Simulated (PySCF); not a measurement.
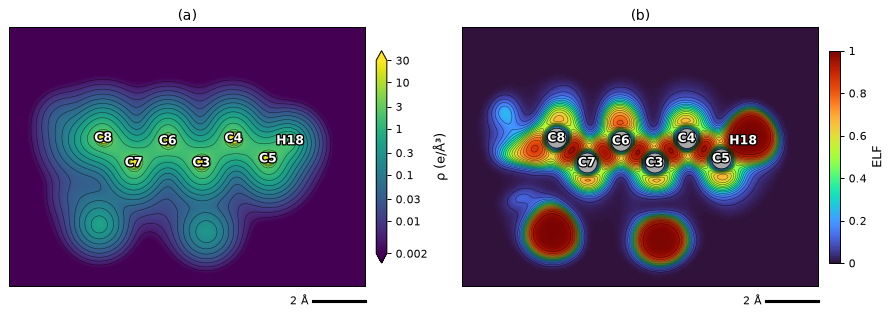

Figure 1: C11H20. (a) electron density; (b) ELF on the plane of atoms C3, C4 and C5. Grey discs cover the atomic cores in the ELF map.

Geometry: GFN2-xTB.

These are results of PBE0/pcSseg-1, SCF density, gas phase, non-relativistic (PySCF), not measurements.

```yaml
atoms:
  - { symbol: C, position_ang: [-1.6290, -1.7731, -1.2179] }
  - { symbol: C, position_ang: [-1.5157, -1.1148, -0.0798] }
  - { symbol: C, position_ang: [-1.2633, 0.3571, 0.0356] }
  - { symbol: C, position_ang: [-2.4600, 1.0444, 0.7111] }
  - { symbol: C, position_ang: [-3.7254, 0.9570, -0.1328] }
  - { symbol: C, position_ang: [0.0104, 0.6170, 0.8527] }
  - { symbol: C, position_ang: [1.2679, -0.0683, 0.2919] }
  - { symbol: C, position_ang: [2.3612, 0.0384, 1.3127] }
  - { symbol: C, position_ang: [2.8898, -0.9829, 1.9592] }
  - { symbol: C, position_ang: [1.7199, 0.5593, -1.0323] }
  - { symbol: C, position_ang: [2.9109, -0.1787, -1.6316] }
  - { symbol: H, position_ang: [-1.8161, -2.8334, -1.2520] }
  - { symbol: H, position_ang: [-1.5395, -1.2771, -2.1709] }
  - { symbol: H, position_ang: [-1.6119, -1.6370, 0.8641] }
  - { symbol: H, position_ang: [-1.1476, 0.7816, -0.9659] }
  - { symbol: H, position_ang: [-2.2135, 2.0944, 0.8850] }
  - { symbol: H, position_ang: [-2.6377, 0.5798, 1.6839] }
  - { symbol: H, position_ang: [-4.5554, 1.4443, 0.3738] }
  - { symbol: H, position_ang: [-3.9920, -0.0817, -0.3141] }
  - { symbol: H, position_ang: [-3.5766, 1.4436, -1.0944] }
  - { symbol: H, position_ang: [0.1851, 1.6942, 0.9105] }
  - { symbol: H, position_ang: [-0.1518, 0.2529, 1.8710] }
  - { symbol: H, position_ang: [1.0406, -1.1252, 0.1192] }
  - { symbol: H, position_ang: [2.7010, 1.0465, 1.5160] }
  - { symbol: H, position_ang: [3.6654, -0.8568, 2.6960] }
  - { symbol: H, position_ang: [2.5684, -1.9953, 1.7757] }
  - { symbol: H, position_ang: [0.8946, 0.5334, -1.7450] }
  - { symbol: H, position_ang: [1.9854, 1.6057, -0.8627] }
  - { symbol: H, position_ang: [3.7538, -0.1691, -0.9441] }
  - { symbol: H, position_ang: [3.2194, 0.2880, -2.5647] }
  - { symbol: H, position_ang: [2.6496, -1.2149, -1.8354] }
```

Describe what can be read from this map.

Answer. The plane passes through C and H nuclei. C–H (1.09 Å): ρ at the midpoint is about 2 e/Å³; the ELF climbs to about 1 towards the hydrogen, as it does in any bond to H; an ordinary covalent bond to hydrogen. C–C (1.52 Å): ρ at the midpoint is about 1.6 e/Å³; the ELF peaks at about 0.95 between the atoms, as expected for a covalent bond.

Time and hardware: the PBE0/pcSseg-1 NMR shielding run behind this (31 atoms in its input) took 1.9 min (wall time) on one thread of Arm Neoverse V1, with a peak memory of 1.5 GiB. The host was shared with other jobs.
